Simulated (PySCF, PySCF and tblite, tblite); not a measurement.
# C₄H₉+: a path driven as a shift of bonds, and NMR exchange

How fast is a shift of bonds in C₄H₉+ (`C[CH+]CC`), and when do the exchanging lines merge?

Programs: PySCF 2.14.0 with density-fitted response routines of our own, and tblite 0.8.0. All values are computed, except where a source is named. Atoms count from 0 throughout.

### Step 1. The starting structure

13 atoms, charge 1, multiplicity 1; geometry from: force field or distance geometry start.

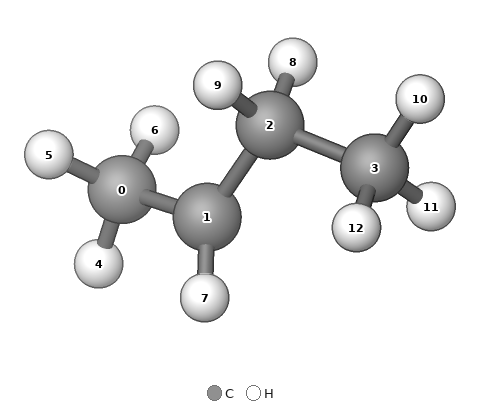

The starting geometry (carbon grey, hydrogen white), atoms numbered.

### Step 2. GFN2-xTB relaxation, start minimum

Job settings and geometry (Å):

```
{"job": {"xc": "GFN2-xTB", "basis": "xTB", "kind": "relax"}, "charge": 1, "multiplicity": 1}
C      1.988500     0.061700    -0.261500
C      0.554800    -0.107200    -0.680200
C     -0.523200     0.310000     0.261600
C     -1.865300    -0.312800    -0.118900
H      2.634600    -0.497600    -0.926000
H      2.256700     1.119700    -0.308100
H      2.144100    -0.302100     0.752000
H      0.346200    -0.258500    -1.718500
H     -0.271900     0.029100     1.287000
H     -0.631300     1.403300     0.230100
H     -2.645700     0.000100     0.587300
H     -1.810300    -1.416500    -0.070800
H     -2.181700    -0.028700    -1.109300
```

Run with:

```sh
OMP_NUM_THREADS=1 python ens_run.py task.json out
```

This one command runs the whole study; its stages follow in the order run.

The log of the run:

```text
step      E/eV     max force
  0    -343.95807    3.677
  1    -344.17232    1.254
  2    -344.22695    0.753
  3    -344.26765    0.281
  4    -344.27255    0.163
  5    -344.27672    0.179
  6    -344.28107    0.204
  7    -344.28479    0.160
  8    -344.28671    0.113
  9    -344.28826    0.092
 10    -344.29015    0.141
 11    -344.29238    0.145
 12    -344.29447    0.099
 13    -344.29604    0.087
 14    -344.29728    0.089
 15    -344.29857    0.107
 16    -344.29995    0.098
 17    -344.30148    0.113
 18    -344.30336    0.123
 19    -344.30569    0.134
 20    -344.30848    0.135
 21    -344.31166    0.149
 22    -344.31518    0.160
 23    -344.31913    0.190
 24    -344.32341    0.193
 25    -344.32732    0.169
 26    -344.33066    0.158
 27    -344.33392    0.149
 28    -344.33765    0.182
 29    -344.34148    0.320
 30    -344.34296    0.348
 31    -344.34856    0.201
 32    -344.35196    0.174
 33    -344.35511    0.104
 34    -344.35802    0.080
 35    -344.35961    0.085
 36    -344.35997    0.085
 37    -344.36088    0.063
 38    -344.36125    0.043
 39    -344.36157    0.034
 40    -344.36166    0.034
 41    -344.36205    0.047
 42    -344.36237    0.054
 43    -344.36276    0.062
 44    -344.36308    0.067
 45    -344.36352    0.064
 46    -344.36420    0.076
 47    -344.36521    0.092
 48    -344.36635    0.081
 49    -344.36739    0.070
 50    -344.36829    0.071
 51    -344.36907    0.080
 52    -344.36975    0.069
 53    -344.37021    0.049
 54    -344.37051    0.065
 55    -344.37077    0.057
 56    -344.37108    0.062
 57    -344.37147    0.038
 58    -344.37169    0.036
 59    -344.37185    0.030
 60    -344.37205    0.044
 61    -344.37225    0.045
 62    -344.37241    0.037
 63    -344.37252    0.032
 64    -344.37263    0.029
 65    -344.37279    0.035
 66    -344.37296    0.034
 67    -344.37309    0.028
 68    -344.37316    0.024
 69    -344.37323    0.019
 70    -344.37329    0.018
 71    -344.37334    0.019
 72    -344.37337    0.014
 73    -344.37340    0.011
 74    -344.37341    0.007
 75    -344.37341    0.007
 76    -344.37342    0.005
 77    -344.37342    0.005
 78    -344.37342    0.003
 79    -344.37342    0.003
```

Relaxing gained 0.415 eV and moved the atoms by 0.33 Å on average (rms).

### Step 3. Relaxed scan, to the middle

Job settings and geometry (Å):

```
{"job": {"xc": "GFN2-xTB", "basis": "xTB", "coordinate": [["d", [3, 2], 1], ["d", [3, 1], -1]], "kind": "drive"}, "charge": 1, "multiplicity": 1}
C      1.955627     0.141328    -0.252841
C      0.570658     0.091802    -0.608432
C     -0.519891     0.145690     0.310903
C     -1.879930    -0.339405    -0.166040
H      2.411091    -0.810249    -0.570670
H      2.502134     0.861546    -0.873489
H      2.147863     0.296061     0.806738
H      0.331326     0.009623    -1.667533
H     -0.255785    -0.229382     1.308110
H     -0.597656     1.243657     0.476603
H     -2.654967    -0.041545     0.533534
H     -1.884424    -1.425543    -0.225668
H     -2.130435     0.056903    -1.146481
```

The log of the run:

```text
point  coordinate     E/eV
  0     -0.885     -344.31502
  1     -0.666     -344.30895
  2     -0.504     -344.31744
  3     -0.344     -344.30098
  4     -0.180     -344.26821
  5     -0.020     -344.21787
```

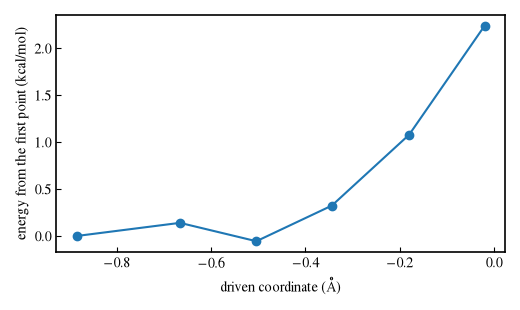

Energy along the scan.

### Step 4. Relaxed scan, from the middle, back

Job settings and geometry (Å):

```
{"job": {"xc": "GFN2-xTB", "basis": "xTB", "coordinate": [["d", [3, 2], 1], ["d", [3, 1], -1]], "kind": "drive"}, "charge": 1, "multiplicity": 1}
C      1.531330    -0.296838    -0.362153
C      0.241072     0.410347    -0.567216
C     -0.564969     0.875916     0.496088
C     -1.153025    -0.503919    -0.253141
H      1.719774    -1.034488    -1.139639
H      2.323223     0.450513    -0.439189
H      1.605167    -0.766184     0.615659
H      0.140349     0.879912    -1.540195
H     -0.266335     0.683217     1.517985
H     -1.235165     1.712480     0.359110
H     -1.979607    -0.487703     0.479874
H     -0.692342    -1.476890    -0.081619
H     -1.663538    -0.426215    -1.212527
```

The log of the run:

```text
point  coordinate     E/eV
  0     -0.156     -344.26307
  1     -0.272     -344.33914
  2     -0.385     -344.34045
  3     -0.501     -344.32290
  4     -0.632     -344.31417
  5     -0.748     -344.29465
  6     -0.914     -344.33787
  7     -1.007     -344.37080
```

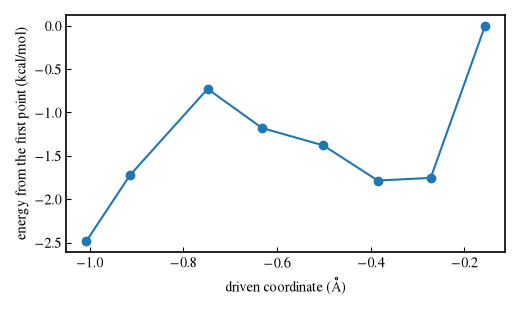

Energy along the scan.

### Step 5. Relaxed scan, from the middle, on

job is that of step 4.

The log of the run:

```text
point  coordinate     E/eV
  0      0.082     -344.17126
  1      0.198     -344.09742
  2      0.306     -343.97869
  3      0.411     -343.84443
  4      0.531     -343.63538
  5      0.669     -343.39219
  6      0.947     -345.01837
  7      1.029     -345.09261
```

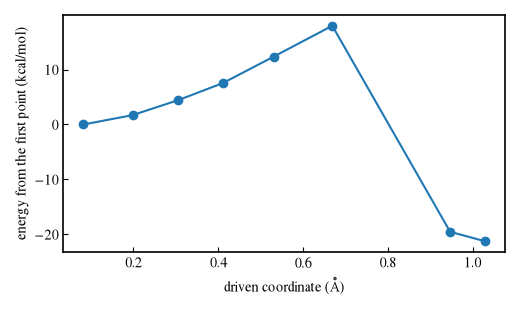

Energy along the scan.

### Step 6. Nudged elastic band, leg 1

Job settings and geometry (Å):

```
{"job": {"xc": "GFN2-xTB", "basis": "xTB", "kind": "neb"}, "charge": 1, "multiplicity": 1}
C      1.532146    -0.262397    -0.500447
C      0.281311     0.484359    -0.585939
C     -0.552489     0.763971     0.540932
C     -1.264710    -0.506855    -0.060876
H      1.738370    -0.869305    -1.380465
H      2.321859     0.498781    -0.468342
H      1.618374    -0.857470     0.405868
H      0.067218     0.990583    -1.522581
H     -0.143003     0.581218     1.527736
H     -1.172009     1.652077     0.509635
H     -2.325775    -0.267438    -0.140099
H     -1.078576    -1.362934     0.582644
H     -0.996314    -0.816039    -1.087221
```

The log of the run:

```text
image   E - E0 / eV
  0       0.0000
  1       0.0381
  2       0.0251
  3       1.0334
  4      -0.6297
  5      -0.7268
  6      -0.7761
```

The run did not converge, so its numbers are no properties of the molecule.

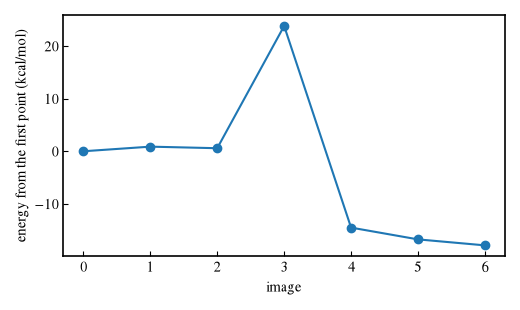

Energy along the band.

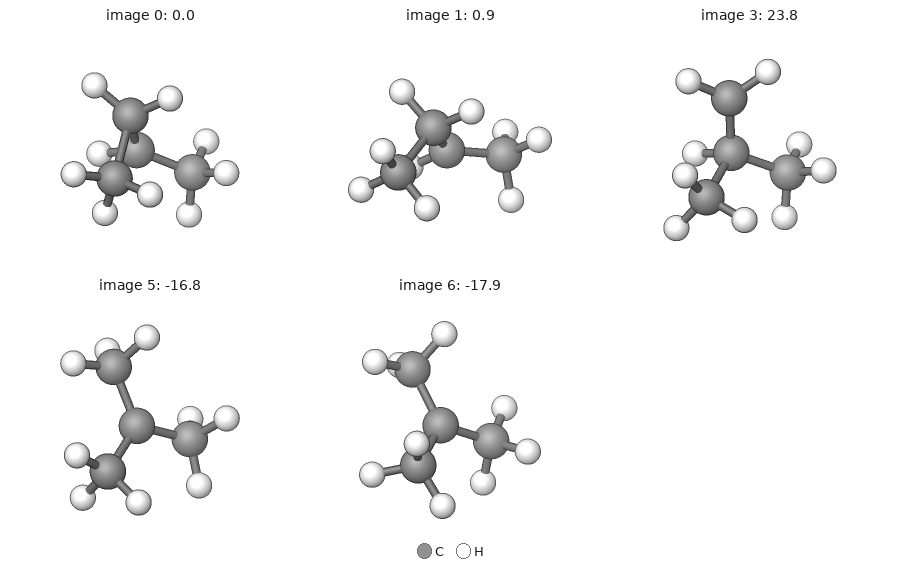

Images along the band, with energies in kcal/mol.

### Step 7. Saddle search, leg 1

Job settings and geometry (Å):

```
{"job": {"xc": "GFN2-xTB", "basis": "xTB", "kind": "saddle"}, "charge": 1, "multiplicity": 1}
C      1.428825    -0.306560    -0.159347
C      0.067752     0.350022    -0.325742
C     -0.399340     1.146330     0.777019
C     -1.094438    -0.689747    -0.277996
H      1.604783    -1.016173    -0.962881
H      2.205011     0.454171    -0.213982
H      1.523236    -0.820385     0.794118
H      0.012908     0.877278    -1.282213
H     -0.084688     0.920514     1.790454
H     -1.143702     1.921254     0.638160
H     -1.833026    -0.535627     0.522607
H     -0.644736    -1.660469    -0.086465
H     -1.642585    -0.640606    -1.213732
```

The log of the run:

```text
step      E/eV     max force
  0    -343.39219   1.6242
  1    -343.41853   0.9589
  2    -343.36417   0.4857
  3    -343.30603   0.5057
  4    -343.27877   0.3664
  5    -343.27476   0.7074
  6    -343.28871   0.1921
  7    -343.29839   0.1433
  8    -343.31468   0.2047
  9    -343.32390   0.2546
 10    -343.33409   0.2383
 11    -343.34791   0.1727
 12    -343.35576   0.3228
 13    -343.35324   0.0700
 14    -343.35915   0.1162
 15    -343.36426   0.1334
 16    -343.36874   0.0816
 17    -343.37170   0.1816
 18    -343.37084   0.0415
 19    -343.37281   0.0616
 20    -343.37407   0.0739
 21    -343.37491   0.0232
 22    -343.37500   0.0100
 23    -343.37502   0.0022
lowest wavenumbers (cm-1): -373.4 121.9 200.8 325.4 395.5 488.2
```

Point group C1; 1 imaginary mode, 373i cm⁻¹, carried by H8, C1, C2, C3. It was not shown to link both ends.

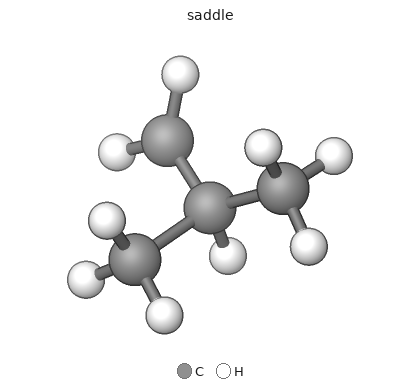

The saddle point.

### Step 8. Saddle search, leg 1

Job settings and geometry (Å):

```
{"job": {"xc": "GFN2-xTB", "basis": "xTB", "kind": "saddle"}, "charge": 1, "multiplicity": 1}
C      1.414767    -0.321515    -0.192049
C      0.050197     0.326472    -0.215457
C     -0.311971     1.179256     0.835387
C     -1.153704    -0.718385    -0.309510
H      1.524071    -1.030718    -1.007508
H      2.197072     0.428830    -0.286721
H      1.578895    -0.849860     0.745089
H     -0.108611     0.894023    -1.154423
H      0.295637     1.298662     1.728238
H     -1.246811     1.728024     0.807961
H     -2.029969    -0.405912     0.251847
H     -0.774628    -1.633500     0.138823
H     -1.434944    -0.895377    -1.341677
```

The log of the run:

```text
step      E/eV     max force
  0    -343.30974   0.1234
  1    -343.32348   0.1543
  2    -343.33386   0.3350
  3    -343.32872   0.0805
  4    -343.33646   0.1045
  5    -343.34395   0.1059
  6    -343.35121   0.0908
  7    -343.35874   0.1888
  8    -343.35494   0.0548
  9    -343.35961   0.0725
 10    -343.36373   0.0825
 11    -343.36733   0.0563
 12    -343.37075   0.1108
 13    -343.36913   0.0325
 14    -343.37116   0.0417
 15    -343.37275   0.0485
 16    -343.37397   0.0332
 17    -343.37474   0.0624
 18    -343.37497   0.0164
 19    -343.37487   0.0440
 20    -343.37502   0.0030
lowest wavenumbers (cm-1): -373.7 119.1 198.9 325.0 395.4 488.1
```

Point group C1; 1 imaginary mode, 374i cm⁻¹, carried by H8, C1, C2, C3. It was not shown to link both ends.

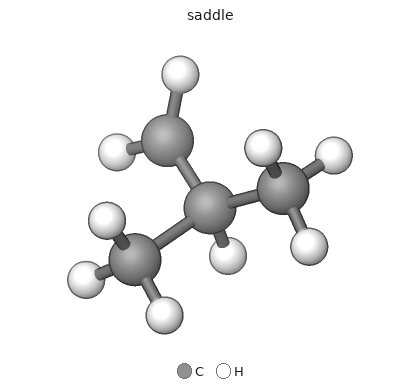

The saddle point.

### Step 9. DFT refinement, start: B3LYP-D3(BJ)/def2-SVP

Job settings and geometry (Å):

```
{"job": {"xc": "B3LYP", "basis": "def2-SVP", "kind": "refine"}, "charge": 1, "multiplicity": 1}
C      1.532146    -0.262397    -0.500447
C      0.281311     0.484359    -0.585939
C     -0.552489     0.763971     0.540932
C     -1.264710    -0.506855    -0.060876
H      1.738370    -0.869305    -1.380465
H      2.321859     0.498781    -0.468342
H      1.618374    -0.857470     0.405868
H      0.067218     0.990583    -1.522581
H     -0.143003     0.581218     1.527736
H     -1.172009     1.652077     0.509635
H     -2.325775    -0.267438    -0.140099
H     -1.078576    -1.362934     0.582644
H     -0.996314    -0.816039    -1.087221
```

The log of the run:

```text
step      E/eV     max force
  0     -4283.67380   1.0556
  1     -4283.76124   0.2689
  2     -4283.77381   0.3251
  3     -4283.77575   0.1420
  4     -4283.77771   0.0434
  5     -4283.77809   0.1524
  6     -4283.77868   0.0645
  7     -4283.77950   0.0345
  8     -4283.78106   0.1760
  9     -4283.78224   0.1049
 10     -4283.78430   0.2087
 11     -4283.78602   0.2979
 12     -4283.78737   0.3599
 13     -4283.77795   0.7869
 14     -4283.79023   0.1367
 15     -4283.79197   0.0622
 16     -4283.79262   0.2036
 17     -4283.79387   0.1057
 18     -4283.79516   0.0429
 19     -4283.79578   0.1051
 20     -4283.79611   0.0898
 21     -4283.79638   0.0253
 22     -4283.79646   0.0287
 23     -4283.79651   0.0262
 24     -4283.79652   0.0292
```

Run time: 1.9 min. Hardware: 1 thread of Arm Neoverse V1, shared host; peak memory 0.52 GiB.

Diagnosis: The run ended before it met its thresholds. Numbers from the part that failed are no properties of the molecule.

### Step 10. Shieldings, start: PBE0/pcSseg-1

Changed since step 9:

```diff
@@ -1,2 +1,2 @@
-{"job": {"xc": "B3LYP", "basis": "def2-SVP", "kind": "refine"}, "charge": 1, "multiplicity": 1}
+{"job": {"kind": "nmr", "xc": "PBE0", "basis": "pcSseg-1", "pop": false}, "charge": 1, "multiplicity": 1}
 C      1.532146    -0.262397    -0.500447
```

The log of the run:

```text
coarse grid: 9928 points
cycle   1  E = -157.2519078560  dE =  5.771e-01  |g| = 3.039e-01  |ddm| = 2.866e+00
cycle   2  E = -157.2477999427  dE =  4.108e-03  |g| = 3.393e-01  |ddm| = 5.808e-01
cycle   3  E = -157.2748829710  dE = -2.708e-02  |g| = 3.743e-02  |ddm| = 2.598e-01
cycle   4  E = -157.2751485151  dE = -2.655e-04  |g| = 1.840e-02  |ddm| = 3.895e-02
cycle   5  E = -157.2752332902  dE = -8.478e-05  |g| = 3.244e-03  |ddm| = 1.574e-02
cycle   6  E = -157.2752357906  dE = -2.500e-06  |g| = 7.438e-04  |ddm| = 2.965e-03
final grid: 93184 points
cycle   7  E = -157.2995260855  dE = -3.016e-05  |g| = 6.298e-03  |ddm| = 2.191e-02
cycle   8  E = -157.2995247439  dE =  1.342e-06  |g| = 6.772e-03  |ddm| = 9.010e-03
cycle   9  E = -157.2995363270  dE = -1.158e-05  |g| = 3.424e-04  |ddm| = 4.796e-03
cycle  10  E = -157.2995363495  dE = -2.250e-08  |g| = 1.383e-04  |ddm| = 3.914e-04
cycle  11  E = -157.2995363541  dE = -4.563e-09  |g| = 3.340e-05  |ddm| = 1.249e-04
cycle  12  E = -157.2995363543  dE = -2.602e-10  |g| = 1.058e-05  |ddm| = 3.367e-05
converged SCF energy = -157.2995363543

GIAO shielding tensors (ppm)
atom      isotropic    diamagn.    paramagn.     s11        s22        s33       span
  0 C      157.055     249.583     -92.528    134.552    159.502    177.110     42.558
  1 C        1.966     259.824    -257.858   -126.096    -33.308    165.303    291.399
  2 C      135.610     253.203    -117.593    114.544    126.433    165.854     51.310
  3 C      197.777     254.923     -57.146    142.388    195.817    255.127    112.739
  4 H       28.237      27.659       0.579     24.330     26.214     34.168      9.838
  5 H       28.488      26.676       1.812     24.416     25.321     35.726     11.309
  6 H       29.267      29.598      -0.331     25.104     28.349     34.348      9.244
  7 H       23.368      30.857      -7.489     19.826     24.555     25.723      5.897
  8 H       27.487      30.555      -3.069     24.154     24.978     33.328      9.174
  9 H       27.711      29.455      -1.744     23.565     24.287     35.282     11.717
 10 H       29.503      27.659       1.844     22.618     25.174     40.716     18.098
 11 H       30.845      29.993       0.852     24.347     26.490     41.697     17.350
 12 H       30.055      30.179      -0.124     24.681     29.316     36.169     11.488
```

Run time: 6 s. Hardware: 1 thread of Arm Neoverse V1, shared host; peak memory 0.53 GiB.

In short: HOMO -15.55 eV, LUMO -7.31 eV.

### Step 11. Shieldings, saddle of leg 1: PBE0/pcSseg-1

Job settings and geometry (Å):

```
{"job": {"kind": "nmr", "xc": "PBE0", "basis": "pcSseg-1", "pop": false}, "charge": 1, "multiplicity": 1}
C      1.411672    -0.277380    -0.266094
C      0.042927     0.352493    -0.191985
C     -0.303212     1.109591     0.934930
C     -1.148044    -0.708147    -0.303370
H      1.526746    -0.842893    -1.186603
H      2.189595     0.483338    -0.235706
H      1.583275    -0.953166     0.569807
H     -0.181366     0.934339    -1.105859
H      0.334351     1.168229     1.812107
H     -1.256319     1.620864     0.997608
H     -2.125356    -0.239325    -0.367274
H     -1.113357    -1.372905     0.554240
H     -0.960911    -1.275039    -1.211801
```

The log of the run:

```text
coarse grid: 9928 points
cycle   1  E = -157.2040201703  dE =  4.888e-01  |g| = 3.519e-01  |ddm| = 2.853e+00
cycle   2  E = -157.1572365757  dE =  4.678e-02  |g| = 5.519e-01  |ddm| = 8.208e-01
cycle   3  E = -157.2396764511  dE = -8.244e-02  |g| = 7.783e-02  |ddm| = 4.443e-01
cycle   4  E = -157.2409990756  dE = -1.323e-03  |g| = 2.944e-02  |ddm| = 7.890e-02
cycle   5  E = -157.2412029165  dE = -2.038e-04  |g| = 3.232e-03  |ddm| = 2.188e-02
cycle   6  E = -157.2412053006  dE = -2.384e-06  |g| = 7.733e-04  |ddm| = 3.383e-03
final grid: 93184 points
cycle   7  E = -157.2658088118  dE = -2.851e-05  |g| = 6.478e-03  |ddm| = 2.413e-02
cycle   8  E = -157.2658068850  dE =  1.927e-06  |g| = 7.105e-03  |ddm| = 9.863e-03
cycle   9  E = -157.2658195722  dE = -1.269e-05  |g| = 9.603e-04  |ddm| = 5.365e-03
cycle  10  E = -157.2658198068  dE = -2.346e-07  |g| = 2.035e-04  |ddm| = 8.175e-04
cycle  11  E = -157.2658198176  dE = -1.077e-08  |g| = 4.176e-05  |ddm| = 1.959e-04
cycle  12  E = -157.2658198180  dE = -4.146e-10  |g| = 1.359e-05  |ddm| = 4.579e-05
converged SCF energy = -157.2658198180

GIAO shielding tensors (ppm)
atom      isotropic    diamagn.    paramagn.     s11        s22        s33       span
  0 C      166.811     246.922     -80.111    153.598    158.285    188.549     34.951
  1 C       96.842     255.565    -158.724     26.246     94.757    169.523    143.277
  2 C     -145.965     256.602    -402.567   -374.269   -211.042    147.418    521.687
  3 C      148.940     249.887    -100.947    100.715    155.701    190.404     89.690
  4 H       29.463      28.815       0.649     24.945     28.083     35.362     10.417
  5 H       29.178      28.381       0.796     25.422     26.054     36.057     10.635
  6 H       29.581      29.472       0.109     26.188     27.310     35.244      9.056
  7 H       25.572      29.984      -4.412     20.687     25.636     30.394      9.707
  8 H       18.922      28.924     -10.002      6.376     22.958     27.432     21.056
  9 H       18.415      28.760     -10.345      5.100     23.347     26.796     21.696
 10 H       29.100      29.119      -0.018     24.888     26.260     36.152     11.265
 11 H       29.237      29.834      -0.597     25.242     27.344     35.125      9.883
 12 H       27.881      29.089      -1.208     24.327     26.731     32.585      8.259
```

It took 9 s on 1 thread of Arm Neoverse V1, shared host; peak memory 0.53 GiB.

This run: HOMO -15.31 eV, LUMO -9.88 eV.

Orbitals, density, ELF and potential are computed afterwards from the orbital file.

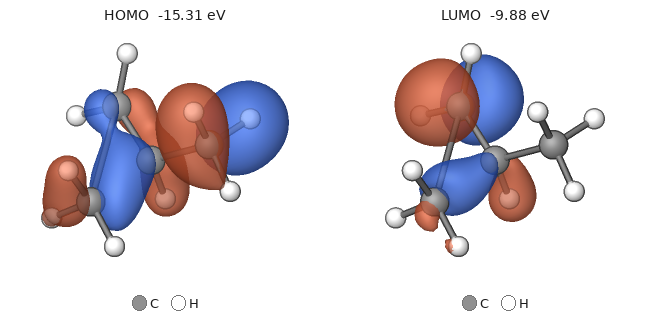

PBE0/pcSseg-1 orbitals near the gap, drawn at the value that encloses 70 % of each; the two colours are the two signs.

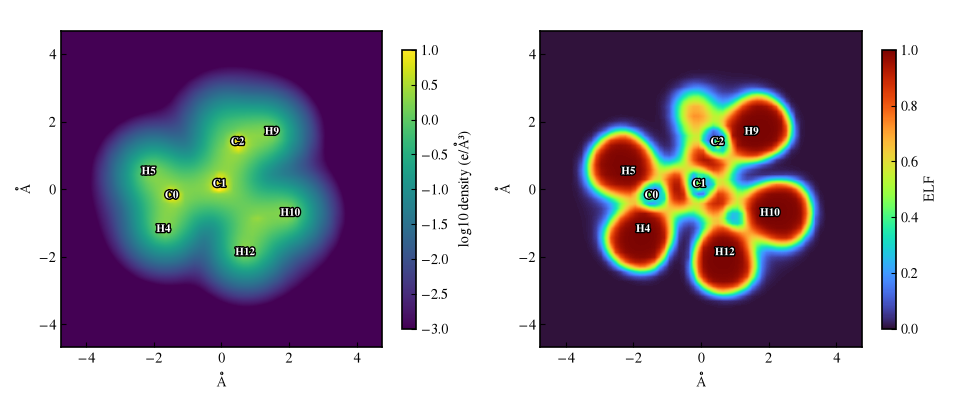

Density (left) and ELF (right) in a plane through or near 8 of the atoms.

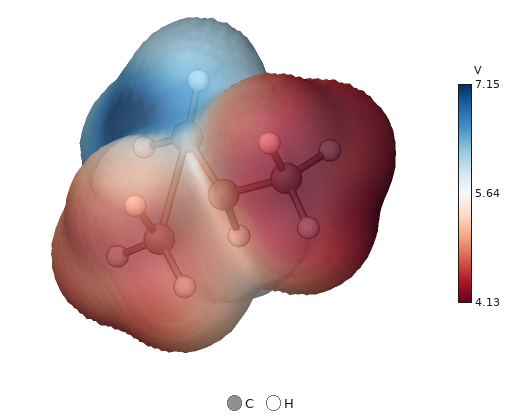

The potential that a unit positive charge feels on the 0.002 e/bohr³ surface, from 4.13 to 7.15 V.

(Continued in part 2 of 3.)
